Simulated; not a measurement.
## (AlP)1(ZnS)2 [001] superlattice, started as zinc blende: phonon inputs changed

Aim: a phonon run on (AlP)1(ZnS)2 [001] superlattice, started as zinc blende at the usual settings, then tests of other inputs against it.

Main program and level: unnamed code; DFT LDA, scalar-relativistic, plane waves, PAW.

The structure was built from a prototype and need not be the compound's stable phase.

## (1) Set-up

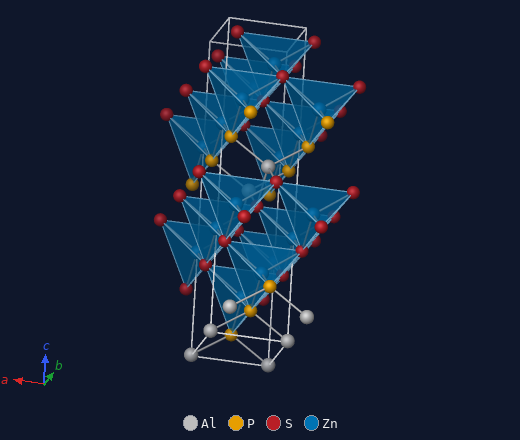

The cell as given, from a free direction (aluminium light grey, phosphorus orange, sulfur red, zinc blue). 1×2×1 cells are drawn. This picture shows the conventional cell, with its axes. Some periodic images of atoms are drawn too.

## (2) Modes at Γ

The cell comes from relaxations at this level that are not shown. The zone centre is the only wavevector solved here; it holds the modes that light can see, as far as symmetry allows. The response to a homogeneous field gives the Born charges and the dielectric tensor, and its change with displacement the Raman tensors.

input.yaml

```yaml
crystal:
  lattice:
    - [2.6807576479, 2.6807576479, 0.0]
    - [-2.6895959017, 2.6895959017, 0.0]
    - [2.6851767748, -0.0044191269, 7.929756492]
  atoms:
    - { symbol: Al, position: [-0.0036976294, 0.0036976294, 0.0073952589] }
    - { symbol: P, position: [0.4157785524, 0.0842214476, 0.1684428952] }
    - { symbol: S, position: [0.748199944, 0.751800056, 0.503600112] }
    - { symbol: S, position: [0.083695523, 0.416304477, 0.832608954] }
    - { symbol: Zn, position: [0.3357282701, 0.6642717299, 0.3285434599] }
    - { symbol: Zn, position: [0.67029534, 0.32970466, 0.65940932] }
kpoints:
  mp_grid: { grid: [8, 8, 8] }
hamiltonian:
  xc: lda
scf:
  occupations: { method: fixed }
output:
  eigenvalues: true
phonons:
  method: dfpt
  dielectric: true
  rigid_motions: translations
  raman: true
```

Command:

```
$ dft run input.yaml --threads 8 --pin off --max-ram 14336MiB --backend cpu --events-out ev --progress --plain --runs-dir out
```

Numbers of over 12 decimals in the logs are rounded to 6 here.

What it wrote:

```text
Warning: crystal.symmetry: narrowed to the stabiliser of the run's FFT grids — unitary ops 4 → 1. A phonons.method: dfpt run fills in the rows of the dynamical matrix that it does not solve by its symmetry operations, which is exact only for operations that map its FFT grids onto themselves: filled in by any other, the frequencies could depend on the order in which like atoms are typed, or, by more than the grids' own error, on where the crystal sits among the grids' points. Excluded: 3 operations. The run can therefore solve more perturbations, solve them on more k-points, or both, and cost more. [rest of the remark cut]
Engine: dft, x86_64-unknown-linux-gnu
Pseudopotentials: kind: paw
Pseudopotential: Al, paw, valence charge 3, recommended cutoff 420 eV (normal), Al.paw
Pseudopotential: P, paw, valence charge 5, recommended cutoff 420 eV (normal), P.paw
Pseudopotential: S, paw, valence charge 6, recommended cutoff 420 eV (normal), S.paw
Pseudopotential: Zn, paw, valence charge 12, recommended cutoff 420 eV (normal), Zn.paw
Functional definition: SPW92
  exchange = slater_x
  correlation = pw_c
Crystal: 6 atoms, lattice volume = 114.350 Å³
Basis set: ecut = 420 eV, 2223 PW (Γ), exchange–correlation on 54×54×120 points (8 copies of the dense FFT grid, shifted against one another)
Bands: 28, of which v1, the nominal top of the filled ones, is band 22 counted from 1 (21 counted from 0)
Symmetry: 4 space group operations
k-points: 260 of 512 (irreducible under 1 space group operation, time reversal used)
Non-local potential: Al, projectors of the file, l = 0: 2, l = 1: 2, l = 2: 1
Non-local potential: P, projectors of the file, l = 0: 2, l = 1: 2, l = 2: 2
Non-local potential: S, projectors of the file, l = 0: 2, l = 1: 2, l = 2: 2
Non-local potential: Zn, projectors of the file, l = 0: 2, l = 1: 2, l = 2: 3, l = 3: 1
PAW form: soft (Blöchl's): semilocal exchange-correlation on the pseudo side does not see the compensation charge
PAW frozen core: Al, regenerated for the run's functional, and the local potential with it (the file was generated under x = pbe(κ = 0.804, μ = 0.219515), c = pbe(β = 0.066725))
PAW frozen core: P, regenerated for the run's functional, and the local potential with it (the file was generated under x = pbe(κ = 0.804, μ = 0.219515), c = pbe(β = 0.066725))
PAW frozen core: S, regenerated for the run's functional, and the local potential with it (the file was generated under x = pbe(κ = 0.804, μ = 0.219515), c = pbe(β = 0.066725))
PAW frozen core: Zn, regenerated for the run's functional, and the local potential with it (the file was generated under x = pbe(κ = 0.804, μ = 0.219515), c = pbe(β = 0.066725))
PAW one-centre angular grid: Al, 110 points (default); XC on 64 Gauss nodes
PAW one-centre angular grid: P, 110 points (default); XC on 64 Gauss nodes
PAW one-centre angular grid: S, 110 points (default); XC on 64 Gauss nodes
PAW one-centre angular grid: Zn, 590 points (default); XC on 64 Gauss nodes
Initial density: superposition of atomic densities (neutral atoms: chi_scale 0, normalization atom), corrected by the library's trained network
Initial wavefunctions: pseudopotential atomic-orbital guess
Functional: x = slater, c = lda
SCF iter   1: F=—  HF=-9474.761299 eV  |F-HF|=—  |Δ(HF+E_count)|=         —  Δρ=6.24e-3  dr2=4.41e-2  ethr=1.77e-3  ⟨swp⟩=5.3  Hψ=31413  notcnv=0  defer=951
preconditioner: auto → Resta (q_TF=auto, 2.327 Å⁻¹)  ε∞=6.1  [insulator: Δε(μ)=1.462 eV  Ē_g=10.192 eV  n_scr=20 (ndim 8)  ℏωp=23.0 eV  f_vac=0.001  ε∞_Penn≈6.1]
SCF iter   2: F=—  HF=-9474.749488 eV  |F-HF|=—  |Δ(HF+E_count)|=   1.18e-2  Δρ=2.95e-3  dr2=1.20e-2  ethr=1.00e-4  ⟨swp⟩=2.7  Hψ=14176  notcnv=0  defer=1040
SCF iter   3: F=—  HF=-9474.747230 eV  |F-HF|=—  |Δ(HF+E_count)|=   2.26e-3  Δρ=2.11e-3  dr2=2.67e-3  ethr=2.72e-5  ⟨swp⟩=2.9  Hψ=12671  notcnv=0  defer=1039
SCF iter   4: F=—  HF=-9474.745755 eV  |F-HF|=—  |Δ(HF+E_count)|=   1.47e-3  Δρ=3.70e-4  dr2=1.46e-4  ethr=6.06e-6  ⟨swp⟩=2.1  Hψ=12396  notcnv=0  defer=1040
SCF iter   5: F=—  HF=-9474.745739 eV  |F-HF|=—  |Δ(HF+E_count)|=   1.60e-5  Δρ=8.74e-5  dr2=1.10e-5  ethr=3.32e-7  ⟨swp⟩=2.9  Hψ=13021  notcnv=0  defer=977
SCF iter   6: F=—  HF=-9474.745743 eV  |F-HF|=—  |Δ(HF+E_count)|=   3.59e-6  Δρ=9.22e-5  dr2=5.89e-6  ethr=2.50e-8  ⟨swp⟩=2.0  Hψ=11817  notcnv=0  defer=957
SCF iter   7: F=—  HF=-9474.745740 eV  |F-HF|=—  |Δ(HF+E_count)|=   2.88e-6  Δρ=2.07e-5  dr2=4.51e-7  ethr=1.34e-8  ⟨swp⟩=2.0  Hψ=11824  notcnv=0  defer=962
SCF iter   8: F=—  HF=-9474.745740 eV  |F-HF|=—  |Δ(HF+E_count)|=   1.21e-7  Δρ=4.14e-6  dr2=2.50e-8  ethr=1.02e-9  ⟨swp⟩=2.0  Hψ=12124  notcnv=0  defer=961
SCF iter   9: F=—  HF=-9474.745740 eV  |F-HF|=—  |Δ(HF+E_count)|=   3.46e-9  Δρ=1.15e-6  dr2=2.06e-9  ethr=5.68e-11  ⟨swp⟩=2.3  Hψ=11066  notcnv=0  defer=961
SCF iter  10: F=—  HF=-9474.745740 eV  |F-HF|=—  |Δ(HF+E_count)|=  4.49e-10  Δρ=3.89e-7  dr2=2.18e-10  ethr=4.68e-12  ⟨swp⟩=2.9  Hψ=12857  notcnv=0  defer=960
SCF iter  11: F=-9474.745740 eV  HF=-9474.745740 eV  |F-HF|=5.46e-12  |Δ(HF+E_count)|=  7.28e-12  Δρ=1.03e-7  dr2=1.49e-11  ethr=1.00e-12  ⟨swp⟩=14.3  Hψ=51687  notcnv=0
SCF 1 converged in 11 iterations: F = -9474.745740 eV  dr2 = 1.49e-11
  greatest PAW one-centre occupation: 0.984 electrons in one spin orbital (limit 2), on the Zn atom at site 5 (counted from 0), in its partial waves of l = 2
NSCF: frozen V_eff on 4 k-points
DFPT response loops at Γ: preconditioner auto → Resta (q_TF=auto, 2.327 Å⁻¹)  ε∞=6.4 (no band partly filled); β = 1.00, the filter's whole step (`scf.mixing.beta` (0.50) is not read by the response loops at its default; to damp them type it under 1.00, their step now; it binds the ground state too); Broyden in place of MSR1
── the response to a field inside a basis, on 10×10×8 k-points: an SCF that follows is theirs, and a resumed run solves both again ──
Bands: 23, of which v1, the nominal top of the filled ones, is band 22 counted from 1 (21 counted from 0)
k-points: 400
Initial density: handed on by an earlier stage of this run
Initial wavefunctions: pseudopotential atomic-orbital guess (no wavefunctions were taken with the density)
Eigensolver: Dense (400 Hₖ)
SCF iter   1: F=—  HF=-9474.734039 eV  |F-HF|=—  |Δ(HF+E_count)|=         —  Δρ=1.44e-4  dr2=7.49e-6  ethr=1.00e-1
preconditioner: auto → Resta (q_TF=auto, 2.327 Å⁻¹)  ε∞=7.8  [insulator: Δε(μ)=1.577 eV  Ē_g=8.844 eV  n_scr=20 (ndim 8)  ℏωp=23.0 eV  f_vac=0.000  ε∞_Penn≈7.8]
SCF iter   2: F=—  HF=-9474.734040 eV  |F-HF|=—  |Δ(HF+E_count)|=   1.33e-6  Δρ=9.85e-5  dr2=4.46e-6  ethr=1.70e-8
SCF iter   3: F=—  HF=-9474.734041 eV  |F-HF|=—  |Δ(HF+E_count)|=   1.06e-6  Δρ=5.25e-5  dr2=1.58e-6  ethr=1.01e-8
SCF iter   4: F=—  HF=-9474.734040 eV  |F-HF|=—  |Δ(HF+E_count)|=   1.28e-6  Δρ=4.54e-6  dr2=1.35e-8  ethr=3.60e-9
SCF iter   5: F=—  HF=-9474.734040 eV  |F-HF|=—  |Δ(HF+E_count)|=   3.44e-8  Δρ=2.17e-6  dr2=3.56e-9  ethr=3.06e-11
SCF iter   6: F=—  HF=-9474.734040 eV  |F-HF|=—  |Δ(HF+E_count)|=   1.06e-9  Δρ=1.99e-6  dr2=2.64e-9  ethr=8.08e-12
SCF iter   7: F=—  HF=-9474.734040 eV  |F-HF|=—  |Δ(HF+E_count)|=   1.51e-9  Δρ=3.15e-7  dr2=1.33e-10  ethr=6.00e-12
SCF iter   8: F=-9474.734040 eV  HF=-9474.734040 eV  |F-HF|=3.64e-12  |Δ(HF+E_count)|=  5.09e-11  Δρ=8.79e-8  dr2=8.49e-12  ethr=1.00e-12
SCF 1 converged in 8 iterations: F = -9474.734040 eV  dr2 = 8.49e-12
DFPT response loops at Γ: preconditioner auto → Resta (q_TF=auto, 2.327 Å⁻¹)  ε∞=6.2 (no band partly filled); β = 1.00, the filter's whole step (`scf.mixing.beta` (0.50) is not read by the response loops at its default; to damp them type it under 1.00, their step now; it binds the ground state too); Broyden in place of MSR1
DFPT response loops at Γ: mixed as the last ones told, above
WARN: field response: ε∞ stands inside a basis, on 10×10×8 points; the force constants stand on the 8×8×8 k-mesh, whose period is 11.18 times the interband length at k = (0.0000, 0.0000, 0.0000), direct gap 1.514 eV, under 14: take them and everything formed from them as unconverged, and compare with a denser kpoints.mp_grid
SCF converged after 11 iterations
Free energy (F): -9474.745740 eV
Harris-Foulkes:  -9474.745740 eV  (|F-HF|=5.46e-12)
Internal energy: -9474.745740 eV  (E = F + TS)
E sigma→0 (E₀):  -9474.745740 eV
Fermi energy:    6.468212 eV
--- Per-component energies (eV) ---
  E_band       = 11.221623
  E_kinetic    = 575.123270
  E_local      = -4668.317411  (includes V_loc(G=0)·N_el)
  E_nonlocal   = 1336.963934
  E_hartree    = 1979.361908
  E_xc         = -566.466096
  E_vxc        = -375.711918  (∫ρ·V_xc dr)
  E_paw        = -5631.420243  (= ΣΔE_a)
  E_vpaw       = -815.559187  (= ΣTr[D̂ρ^β])
  E_aug_tail   = -0.000729  (compensation charges beyond the density's cutoff)
  E_ewald      = -2503.584119
  E_core_change = 3.593746  (= ΣΔE_core)
  E_smearing   = -0.000000  (= −TS)
  E_closure    = -0.000000  (closes the sum)
  Σ components = -9474.745740   (vs F -9474.745740, Δ=0.00e0)
--- Band table (eV; the first three rows and the last of 260) ---
  k-point 0: bands = [... 18 lower, 4.2201, 5.8744, 5.8966, 6.4158, 7.9302, 8.6838, 9.0302, 9.6535, ... 2 higher]
  k-point 1: bands = [... 18 lower, 4.2813, 5.6906, 5.8418, 6.3778, 8.0200, 8.7195, 9.0728, 9.6399, ... 2 higher]
  k-point 2: bands = [... 18 lower, 4.4745, 5.2679, 5.6930, 6.2840, 8.0937, 8.8849, 9.1610, 9.7587, ... 2 higher]
  k-point 259: bands = [... 18 lower, 2.9667, 3.0267, 3.8954, 4.1462, 8.1983, 9.1680, 9.5307, 10.4765, ... 2 higher]
--- Phonons (Γ-DFPT): 18 representative perturbations + reference, on 260 of 512 k-points (Σ response iterations 62) ---
  ASR residual: 1.355e-4 → 0.000e0 eV/Å²; symmetrization residual: 4.264e-6 eV/Å²
  The last average, over the group as it would stand without the narrowing to the FFT grids, took up to 4.263e-5 eV/Å² of the zone centre's force constants
  ASR residual per site (eV/Å²): 4.28e-5 3.72e-5 7.31e-5 1.35e-4 4.12e-5 4.21e-5
  Γ frequencies (cm⁻¹): 0.00 0.00 0.00 83.15 89.57 111.58 112.19 180.23 222.81 258.49 282.33 305.47 328.33 337.52 342.67 360.80 452.78 488.76
  ε∞ (high-frequency dielectric tensor):
        7.047560    -0.077952     0.000000
       -0.077952     7.047560    -0.000000
        0.000000    -0.000000     7.022494
  ε⁰ (static dielectric tensor: ions relaxed, cell fixed):
        9.925250    -0.043759     0.000000
       -0.043759     9.925250     0.000000
        0.000000     0.000000     9.717720
  ε⁰ − ε∞ (ionic part):
        2.877689     0.034193     0.000000
        0.034193     2.877689     0.000000
        0.000000     0.000000     2.695226
  softest optical mode at Γ: 83.15 cm⁻¹; the repairs (sum rule, projections) moved no ω² at Γ by more than (3.19 cm⁻¹)²
  Born effective charges Z* (e; rows j = field, columns β = displacement):
    site 0:
         2.48960    0.02185    0.00000
         0.02185    2.48960   -0.00000
         0.00000   -0.00000    2.18519
    site 1:
        -1.98935   -0.19948   -0.00000
        -0.19948   -1.98935   -0.00000
        -0.00000   -0.00000   -1.78848
    site 2:
        -1.98785    0.04622   -0.00000
         0.04622   -1.98785    0.00000
        -0.00000    0.00000   -2.05289
    site 3:
        -2.12810    0.14874   -0.00000
         0.14874   -2.12810    0.00000
        -0.00000    0.00000   -2.18690
    site 4:
         1.68752    0.01521    0.00000
         0.01521    1.68752    0.00000
         0.00000    0.00000    1.70786
    site 5:
         1.92819   -0.03255    0.00000
        -0.03255    1.92819    0.00000
         0.00000    0.00000    2.13522
  Z* charge neutrality: 3.720e-3 e pre-enforcement
  solved inside a basis spanned on kpoints, on 10×10×8 k-points transformed towards the longest dipole: ε∞ is read to err by 2.9e-2, Z* by 1.9e-2 e (field_mesh: kpoints solves on kpoints); Z* is corrected for what the basis lacks
  Raman tensors (in the event stream and the table raman_tensors.tsv): an entry may err by 2.6e-1 Å², one of the second-order susceptibility by 5.2e-1 pm/V (basis, points and sum rule); their sum over the sites missed zero by 1.079e-4 Å² ahead of its enforcement
  optical modes at Γ without the LO–TO term, one row a degenerate level:
      ω (cm⁻¹)  modes    IR ((D/Å)²/amu)  static Raman (Å⁴/amu)  depolarisation
         83.15      1             0.0102                 0.8802           0.750
         89.57      1             0.0000                 2.7027           0.750
        111.58      1             0.0467                 3.5987           0.750
        112.19      1             0.0222                 7.5553           0.750
        180.23      1             0.0015                 3.5529           0.023
        222.81      1             1.6553                16.6128           0.014
        258.49      1             6.9498                27.0849           0.750
        282.33      1             0.7113                 0.0168           0.750
        305.47      1             7.3694                45.2193           0.003
        328.33      1            14.3775                 3.6062           0.750
        337.52      1             0.0460                17.7303           0.492
        342.67      1             0.0854                 4.3194           0.750
        360.80      1             2.1595                 5.9237           0.750
        452.78      1             6.5056               275.3541           0.029
        488.76      1             9.0671                 8.0208           0.750
  optical modes at Γ + LO–TO along q̂ = [1.0000, 0.0000, 0.0000]:
      ω (cm⁻¹)  modes    IR ((D/Å)²/amu)  static Raman (Å⁴/amu)  depolarisation
         83.20      1             0.0074                 0.7459           0.750
         89.57      1             0.0000                 2.7026           0.750
        111.74      1             0.0370                 4.3673           0.750
        112.31      1             0.0135                 7.4573           0.750
        180.23      1             0.0015                 3.5529           0.023
        222.81      1             1.6553                16.6128           0.014
        268.32      1             5.7350                14.1430           0.750
        283.76      1             1.8350                 0.2846           0.750
        305.47      1             7.3694                45.2193           0.003
        337.52      1             0.0460                17.7303           0.492
        342.48      1             0.0836                 3.2959           0.750
        350.29      1             4.4034                 1.5792           0.750
        372.04      1            10.8788                15.2689           0.750
        452.78      1             6.5056               275.3541           0.029
        504.04      1            10.4361                34.8991           0.750
  optical modes at Γ + LO–TO along q̂ = [0.0000, 1.0000, 0.0000]:
      ω (cm⁻¹)  modes    IR ((D/Å)²/amu)  static Raman (Å⁴/amu)  depolarisation
         83.20      1             0.0074                 0.7459           0.750
         89.57      1             0.0000                 2.7026           0.750
        111.74      1             0.0370                 4.3673           0.750
        112.31      1             0.0135                 7.4573           0.750
        180.23      1             0.0015                 3.5529           0.023
        222.81      1             1.6553                16.6128           0.014
        268.32      1             5.7350                14.1430           0.750
        283.76      1             1.8350                 0.2846           0.750
        305.47      1             7.3694                45.2193           0.003
        337.52      1             0.0460                17.7303           0.492
        342.48      1             0.0836                 3.2959           0.750
        350.29      1             4.4034                 1.5792           0.750
        372.04      1            10.8788                15.2689           0.750
        452.78      1             6.5056               275.3541           0.029
        504.04      1            10.4361                34.8991           0.750
  optical modes at Γ + LO–TO along q̂ = [0.0000, 0.0000, 1.0000]:
      ω (cm⁻¹)  modes    IR ((D/Å)²/amu)  static Raman (Å⁴/amu)  depolarisation
         83.15      1             0.0102                 0.8802           0.750
         89.57      1             0.0000                 2.7027           0.750
        111.58      1             0.0467                 3.5987           0.750
        112.19      1             0.0222                 7.5553           0.750
        180.24      1             0.0005                 3.3641           0.022
        228.92      1             0.6381                 9.0047           0.074
        258.49      1             6.9498                27.0849           0.750
        282.33      1             0.7113                 0.0168           0.750
        328.33      1            14.3775                 3.6062           0.750
        332.28      1             4.7045                45.0620           0.075
        338.42      1             1.0027                29.3174           0.145
        342.67      1             0.0854                 4.3194           0.750
        360.80      1             2.1595                 5.9237           0.750
        475.31      1             9.2319               351.6024           0.054
        488.76      1             9.0671                 8.0208           0.750
```

It took 14 min on 8 threads of Intel Xeon Platinum 8488C (Sapphire Rapids), shared host; peak memory 6.3 GiB.

The column dr2 measures how far the density is from self-consistency, as an energy; F and HF (Harris–Foulkes) agree once it is small.

This step gave:

```yaml
gap_on_the_k_mesh: 1.462 eV
volume_per_atom: 19.06 Å³
sum_rule_residual_before_enforcement: 1.35e-4 eV/Å²
miss_of_the_charge_sum_rule: 0.003720 e
estimated_error_of_the_dielectric_tensor: 0.02914
estimated_error_of_the_born_charges: 0.01855 e
point_group: mm2
highest_optical_mode_at_the_zone_centre_no_lo_to_term: 488.8 cm⁻¹
lowest_optical_zone_centre_mode: 83.15 cm⁻¹
mean_high_frequency_dielectric_constant: 7.039
largest_born_charge_third_of_the_trace: 2.388 e
mean_static_dielectric_constant: 9.856
top_of_the_zone_centre_spectrum_with_the_field: 504.0 cm⁻¹
```

Without the LO-TO term. Patterns of degenerate modes are one choice out of their space. Modes at Γ, with each element's share of the kinetic energy:

```
mode  frequency (cm⁻¹)  symmetry  Al %  P %  S %  Zn %
   1               0.0  acoustic    11   12   25    52
   2               0.0  acoustic    11   12   25    52
   3               0.0  acoustic    11   12   25    52
   4              83.2        B1     0    0   16    83
   5              89.6        B2     0   13   11    77
   6             111.6        B1    37   38    1    24
   7             112.2        B2    42    2   36    20
   8             180.2        A1     1    7    4    88
   9             222.8        A1    20   15   32    33
  10             258.5        B1     1    1   74    24
  11             282.3        B1     0    1   82    17
  12             305.5        A1     4    0   80    16
  13             328.3        B2    36    0   54    10
  14             337.5        A1     2   38   49    11
  15             342.7        B2    11    0   72    17
  16             360.8        B2     0   73    2    25
  17             452.8        A1    62   28   10     0
  18             488.8        B1    51   48    0     0
```

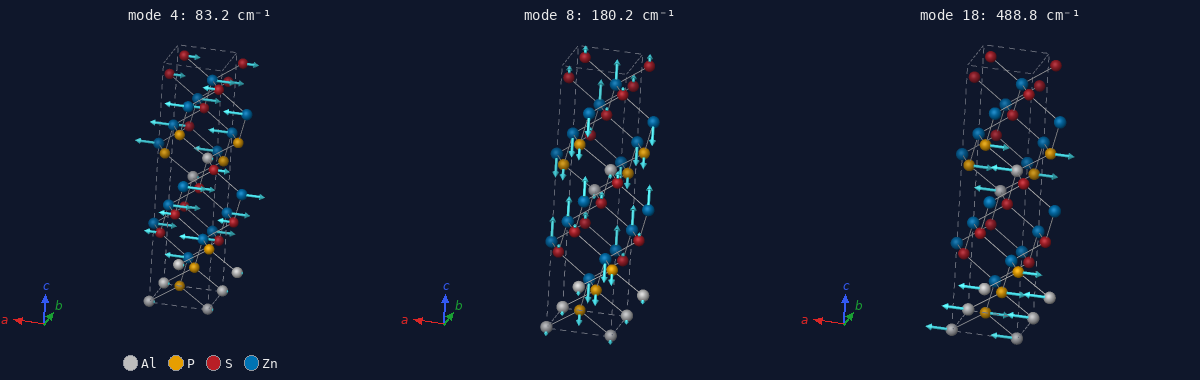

Displacement patterns of modes 4, 8 and 18 at Γ; arrows are exaggerated. 1×2×1 conventional cells are drawn. Some periodic images of atoms are drawn too.

Before it was imposed, the acoustic sum rule was missed by 1.4e-4 eV/Å² and the charge sum rule by 0.0037 e. Small misses are needed for a sound result but don't prove that mesh and cutoff are converged. The lowest optical mode is real, 83.2 cm⁻¹.

The log warns of the k mesh: “the force constants stand on the 8×8×8 k-mesh, whose period is 11.18 times the interband length at k = (0.0000, 0.0000, 0.0000), direct gap 1.514 eV, under 14: take them and everything formed from them as unconverged”.

(Continued in part 2 of 2.)

[Logs are printed without paths, hosts, clocks, repeated set-up lines and the standing remarks that a program may print on its own settings, such as how far it seeks lower states.]

[Hosts, paths, dates, database ids (printed as entryN), source tags and the programs' standing remarks are cut or masked in the printed files.]
